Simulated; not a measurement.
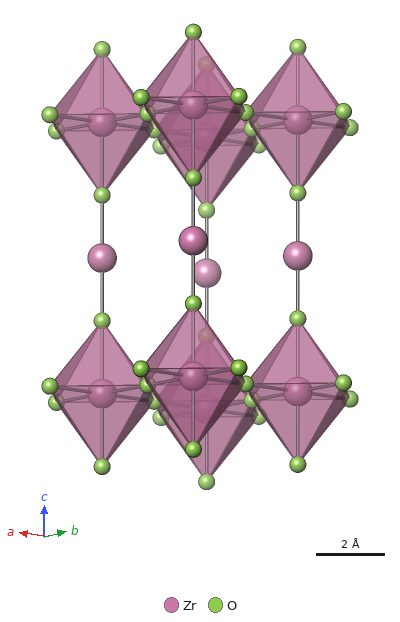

Fig. 1: The input geometry (polyhedral view of the cell of the calculation, seen at an oblique angle; polyhedra are completed across the faces of the cell).

## ZrO2: single-point calculation

System: ZrO2 (6 atoms in the cell).
Method: DFT, PBE, plane waves, PAW, Ueff = 4 eV on O f.

The structure was made by a generator, so it may or may not be a known phase.

## The input
```yaml
crystal:
  lattice:
    - [4.115635062, 0.0, 0.0]
    - [0.0, 4.115635062, 0.0]
    - [0.0, 0.0, 8.1663869787]
  atoms:
    - { symbol: Zr, position: [0.0, 0.0, 0.0] }
    - { symbol: Zr, position: [0.0, 0.0, 0.5] }
    - { symbol: O, position: [0.5, 0.0, 0.0], spin: 0.47 }
    - { symbol: O, position: [0.0, 0.5, 0.0], spin: 0.47 }
    - { symbol: O, position: [0.0, 0.0, 0.268372625] }
    - { symbol: O, position: [0.0, 0.0, 0.731627375] }
basis:
  ecutwfc: 420
kpoints:
  mp_grid: { grid: [10, 10, 6] }
hamiltonian:
  xc: pbe
  hubbard: { sites: [{ species: O, l: f, u_eff: 4.0 }] }
scf:
  occupations: { method: gaussian, width: 0.1 }
  max_iter: 100
output:
  forces: true
  eigenvalues: true
  stress: true
magnetization:
  spin_polarized: true
```

Machine: 1 thread of Intel Xeon (Sapphire Rapids), 192 GiB of memory available, shared host.

Launched with:
```bash
dft run input.yaml --threads 1 --pin off --max-ram 2048MiB --backend cpu --events-out ev --progress --plain --runs-dir out
```

## The program's output
```
Error: inconsistent input (hamiltonian.hubbard.sites[].l, hamiltonian.hubbard.sites[].shell): the file of O doesn't list 4f, and it can't be added: PBE doesn't bind the shell 4f of the free atom, whose level lies at +1.15 eV. Type an atom or ion with it (hamiltonian.pseudopotentials.projection_atoms), take another file or name another shell
```

## Outcome

| quantity | value |
| --- | --- |
| outcome | refused by the program |
| space group (tolerance 0.01 Å) | P4/mmm (123) |

## What went wrong

A setting was made wrong on purpose: a U on a shell that isn't there (`hamiltonian.hubbard`). The program refused the input: “inconsistent input (hamiltonian.hubbard.sites[].l, hamiltonian.hubbard.sites[].shell): the file of O doesn't list 4f, and it can't be added: PBE doesn't bind the shell 4f of the free atom, whose level lies at +1.15 eV …”

The run behind this (6 atoms in its input) lasted 0.13 s of wall time on one thread of Intel Xeon Platinum 8488C (Sapphire Rapids). The machine was shared, so the time is rough. The program was a development build.
